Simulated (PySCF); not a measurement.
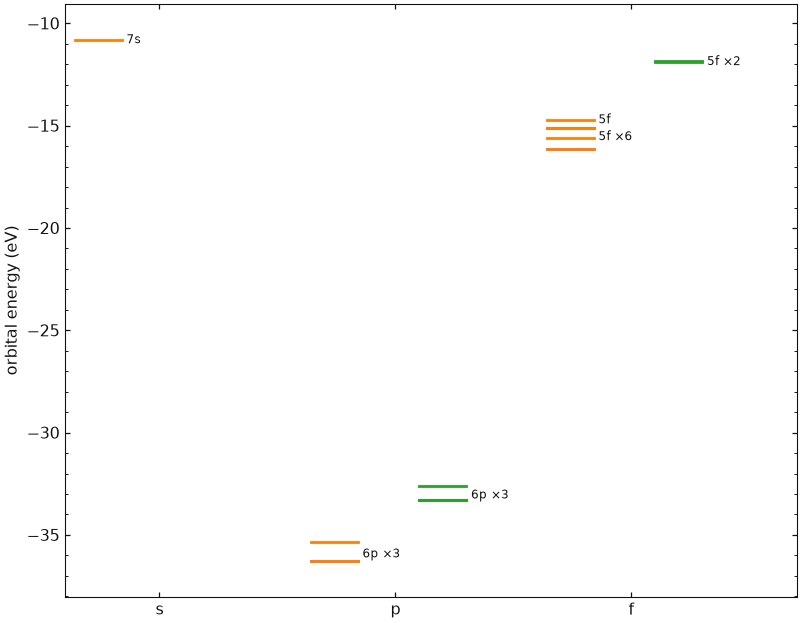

Orbital energies of the mean field, from the top down to −36.3 eV, by angular momentum, α spin at the left of each column and β at the right; ×n counts the orbitals under one label. The highest filled orbital is 7s α at −10.8 eV, the lowest empty one s β at −8.73 eV.

**Bk⁺: atomic calculation**

Bk⁺, configuration 1s2 2s2 2p6 3s2 3p6 3d10 4s2 4p6 4d10 4f14 5s2 5p6 5d10 5f9 6s2 6p6 7s1, multiplicity 7. Computed at this level: unrestricted M06-2X, cc-pVDZ-X2C, spin-free X2C-1e, Gaussian nucleus (PySCF).

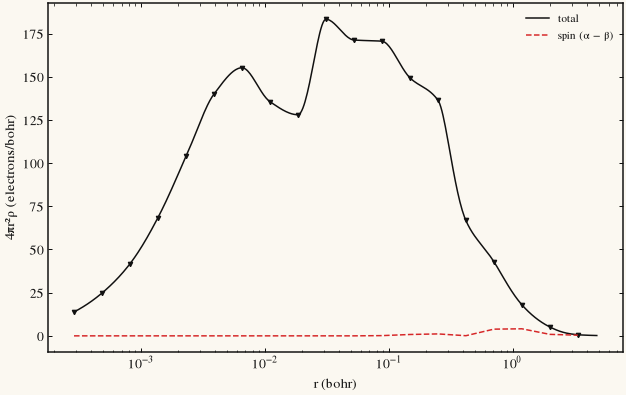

Spherically averaged radial density 4πr²ρ of the mean field and its spin part; markers are the stored points, which are sparse, and the line is a monotone interpolation between them. The largest stored value is 183 electrons/bohr at r = 0.031 bohr. Root-mean-square radii of the shells: 5p 0.718, 5d 0.846, 5f 1.37, 6s 1.41, 6p 1.77, 7s 3.90 bohr.

These pictures come from the run below.

## Input
```python
from pyscf import gto, scf, dft, mp, cc
import basis_set_exchange as bse
mol = gto.M(atom="Bk 0 0 0", charge=1, spin=6, symmetry="D2h",
            basis=gto.basis.parse(bse.get_basis("cc-pVDZ-X2C", elements=["Bk"], fmt="nwchem")),
            nucmod="G")
mf = dft.UKS(mol, xc="M062X").sfx2c1e()
mf.irrep_nelec = {'Ag': (13, 12), 'B1g': (3, 3), 'B2g': (3, 3), 'B3g': (3, 3), 'Au': (2, 1), 'B1u': (9, 7), 'B2u': (9, 9), 'B3u': (9, 7)}
mf.kernel()
```

The script is an equivalent of what the driver set up; the driver started from orbitals of its own, so the log can be shorter than this script's would be, and it computed the properties (radii, ⟨L²⟩, response) afterwards. It held the occupations shell by shell, which the script's counts by irreducible representation don't always enforce.

## Log (extracts)
```
damping factor = 0
level_shift factor = 0
DIIS = <class 'pyscf.scf.diis.CDIIS'>
diis_start_cycle = 1
diis_space = 10
diis_damp = 0
SCF conv_tol = 1e-09
SCF conv_tol_grad = None
number electrons alpha = 51  beta = 45
XC functionals = M062X
    Y. Zhao and D. G. Truhlar.,  Theor. Chem. Acc. 120, 215 (2008)
    Y. Zhao and D. G. Truhlar.,  Theor. Chem. Acc. 120, 215 (2008)
cycle= 1 E= -32081.2817344867  delta_E= -0.0195  |g|= 0.0595  |ddm|= 0.718
cycle= 2 E= -32081.2820065905  delta_E= -0.000272  |g|= 0.0514  |ddm|= 0.197
cycle= 3 E= -32081.2824042845  delta_E= -0.000398  |g|= 0.0144  |ddm|= 0.0382
cycle= 4 E= -32081.282441931  delta_E= -3.76e-05  |g|= 0.000996  |ddm|= 0.0261
cycle= 5 E= -32081.2824425152  delta_E= -5.84e-07  |g|= 0.000131  |ddm|= 0.0053
cycle= 6 E= -32081.2824425558  delta_E= -4.06e-08  |g|= 4.84e-05  |ddm|= 0.00158
cycle= 7 E= -32081.2824425597  delta_E= -3.9e-09  |g|= 1.34e-05  |ddm|= 0.000536
cycle= 8 E= -32081.2824425601  delta_E= -3.67e-10  |g|= 1.71e-06  |ddm|= 0.00017
converged SCF energy = -32081.2824425601  <S^2> = 12.0118  2S+1 = 7.0033707
```

## Key numbers

- outcome: converged
- total energy: −32081.2824 hartree
- ⟨S²⟩: 12.012
- ⟨L²⟩: 24.01
- SCF iterations: 8
- hardware: 1 CPU thread, shared host
- CPU time: 16 s (integrals apart)

## Notes

Radii and densities are those of the two-component orbitals, without the picture-change correction, so the innermost s shells come out slightly too small (about 1 % for 1s near Z = 40, more for heavier atoms). ⟨L²⟩ departs from that of the intended term, so the determinant mixes terms.
